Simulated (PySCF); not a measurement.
## NMR shielding calculation of C₂H₁₁OPSi₂

- system: C₂H₁₁OPSi₂
- method: GIAO mPW1PW91/pcSseg-1 NMR shielding, non-relativistic, gas phase (PySCF 2.14.0)

The geometry comes from this level: GFN2-xTB. It belongs to a series of runs on one base structure; here: mPW1PW91/pcSseg-1; guess sap. Figures and captions count atoms from 1; the log counts them from 0 in places.

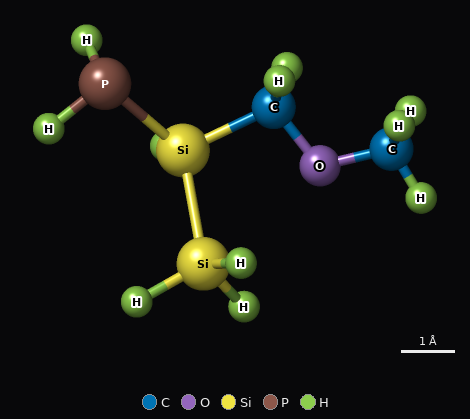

Figure 1. The structure (ball-and-stick view, seen at a tilt). Bond lengths as drawn: C–H 1.09 to 1.10 Å, C–O 1.40 to 1.42 Å, C–Si 1.91 Å, H–P 1.38 Å, H–Si 1.46 to 1.48 Å, P–Si 2.26 Å and Si–Si 2.33 Å.

The input:
```
{"job": {"kind": "nmr", "xc": "mPW1PW91", "basis": "pcSseg-1", "pop": true, "scf": {"guess": "sap"}}, "charge": 0, "multiplicity": 1}
C      2.340617    -1.333647    -0.379712
O      1.080914    -0.719779    -0.459447
C      0.983320     0.490957     0.268020
Si    -0.858152     0.958697     0.035002
Si    -1.845486    -1.128606    -0.260449
P     -1.477729     2.103105     1.881371
H      2.598253    -1.574217     0.659537
H      2.282089    -2.251138    -0.962355
H      3.122424    -0.685096    -0.794338
H      1.242463     0.322716     1.323002
H      1.693755     1.228147    -0.126329
H     -0.915272     1.865785    -1.132529
H     -1.400100    -2.102492     0.737801
H     -3.308752    -1.051549    -0.130967
H     -1.570880    -1.673134    -1.587670
H     -1.176478     3.356363     1.379302
H     -2.797985     2.205919     1.488236
```

The first line tells a small driver script what to run in PySCF; the rest is the geometry in Å.

Run on 1 CPU thread, shared host.

Run as:
```bash
OMP_NUM_THREADS=1 python <driver script> task.json out
```

What the program printed:
```
final grid: 128496 points
cycle   1  E = -1009.1083405313  dE =  6.426e+01  |g| = 9.924e+00  |ddm| = 4.888e+01
cycle   2  E = -756.6700954582  dE =  2.524e+02  |g| = 2.431e+01  |ddm| = 5.212e+01
cycle   3  E = -997.3749200835  dE = -2.407e+02  |g| = 1.337e+01  |ddm| = 1.592e+01
cycle   4  E = -1050.1963031251  dE = -5.282e+01  |g| = 7.673e+00  |ddm| = 1.372e+01
cycle   5  E = -1075.0191176992  dE = -2.482e+01  |g| = 2.230e+00  |ddm| = 1.467e+01
cycle   6  E = -1065.6667608918  dE =  9.352e+00  |g| = 4.599e+00  |ddm| = 1.996e+01
cycle   7  E = -1078.1409234709  dE = -1.247e+01  |g| = 7.424e-01  |ddm| = 1.711e+01
cycle   8  E = -1078.2534645047  dE = -1.125e-01  |g| = 4.260e-01  |ddm| = 1.617e+00
cycle   9  E = -1078.3115503975  dE = -5.809e-02  |g| = 8.972e-02  |ddm| = 7.176e-01
cycle  10  E = -1078.3145782281  dE = -3.028e-03  |g| = 4.511e-02  |ddm| = 1.838e-01
cycle  11  E = -1078.3152285974  dE = -6.504e-04  |g| = 1.562e-02  |ddm| = 7.997e-02
cycle  12  E = -1078.3152925948  dE = -6.400e-05  |g| = 6.679e-03  |ddm| = 2.682e-02
cycle  13  E = -1078.3153020182  dE = -9.423e-06  |g| = 1.383e-03  |ddm| = 7.319e-03
cycle  14  E = -1078.3153024114  dE = -3.932e-07  |g| = 3.943e-04  |ddm| = 2.151e-03
cycle  15  E = -1078.3153024465  dE = -3.512e-08  |g| = 1.452e-04  |ddm| = 4.960e-04
cycle  16  E = -1078.3153024509  dE = -4.385e-09  |g| = 2.619e-05  |ddm| = 1.640e-04
cycle  17  E = -1078.3153024511  dE = -1.842e-10  |g| = 9.121e-06  |ddm| = 4.796e-05
converged SCF energy = -1078.3153024511

GIAO shielding tensors (ppm)
atom      isotropic    diamagn.    paramagn.     s11        s22        s33       span
  0 C      120.913     243.114    -122.201     88.211     91.219    183.308     95.097
  1 O      314.731     400.897     -86.166    279.883    315.749    348.561     68.679
  2 C      119.091     252.430    -133.339     81.080     97.829    178.365     97.284
  3 Si     390.977     881.699    -490.722    349.090    398.031    425.810     76.720
  4 Si     457.491     880.272    -422.781    449.207    451.128    472.138     22.931
  5 P      615.813     967.324    -351.511    557.281    610.916    679.242    121.961
  6 H       28.535      29.292      -0.757     24.675     26.282     34.647      9.972
  7 H       27.893      29.079      -1.186     23.568     25.316     34.793     11.225
  8 H       28.421      28.789      -0.368     24.586     25.750     34.926     10.340
  9 H       28.727      33.037      -4.310     24.616     28.693     32.871      8.255
 10 H       28.158      32.511      -4.352     24.696     27.867     31.913      7.217
 11 H       26.799      30.697      -3.897     23.038     25.400     31.960      8.922
 12 H       28.341      29.890      -1.549     25.013     26.877     33.134      8.121
 13 H       28.578      29.214      -0.635     24.803     26.512     34.420      9.617
 14 H       28.214      29.816      -1.602     24.358     26.570     33.715      9.357
 15 H       30.489      29.854       0.635     24.807     27.509     39.151     14.344
 16 H       30.764      29.785       0.979     25.108     28.189     38.994     13.886
```

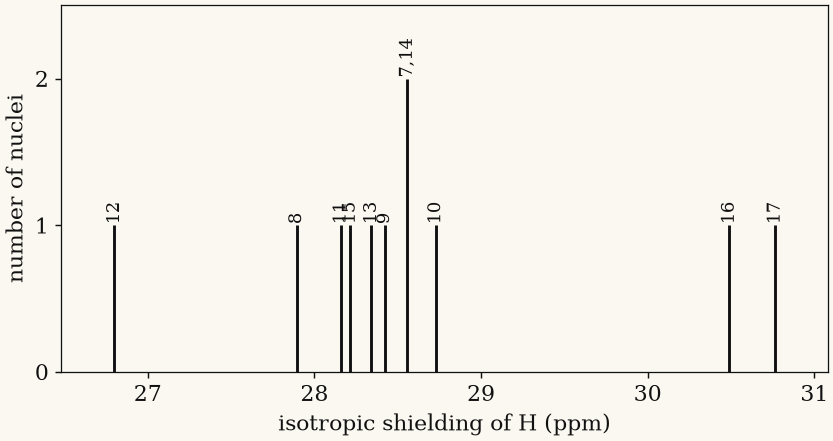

Figure 2. Isotropic shieldings of the hydrogen nuclei in this fixed geometry, labelled by atom number; shielding grows to the right, so chemical shift grows to the left. The least shielded is H12 (26.8 ppm), the most shielded H17 (30.8 ppm).

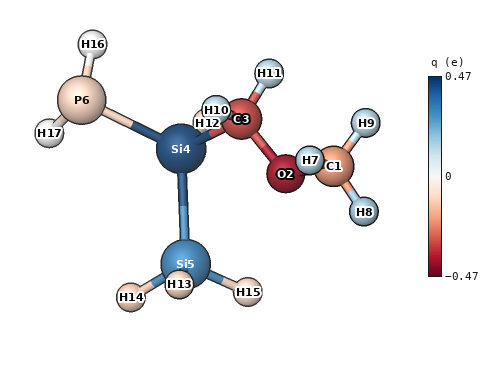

Figure 3. IAO charges, as the colour of each atom (ball-and-stick view, seen at a tilt; atoms are numbered from 1 in the order of the input). By element: C −0.32 to −0.20, O −0.39, Si +0.32 to +0.45, P −0.11 and H −0.12 to +0.16 e.

Key numbers:

```tsv
quantity	value
outcome	converged
total energy	−1078.315302 hartree
HOMO	−7.46 eV
LUMO	−0.09 eV
dipole moment	1.63 D
isotropic shielding, C	119.1 to 120.9 ppm
isotropic shielding, O	314.7 ppm
isotropic shielding, Si	391.0 to 457.5 ppm
isotropic shielding, P	615.8 ppm
isotropic shielding, H	26.8 to 30.8 ppm
wall time	27 s
peak memory	0.87 GiB
```

Remarks:

Settings chosen away from the usual ones: mPW1PW91/pcSseg-1; guess sap.

Hardware used: one thread of Arm Neoverse V2. The machine was shared with other jobs.
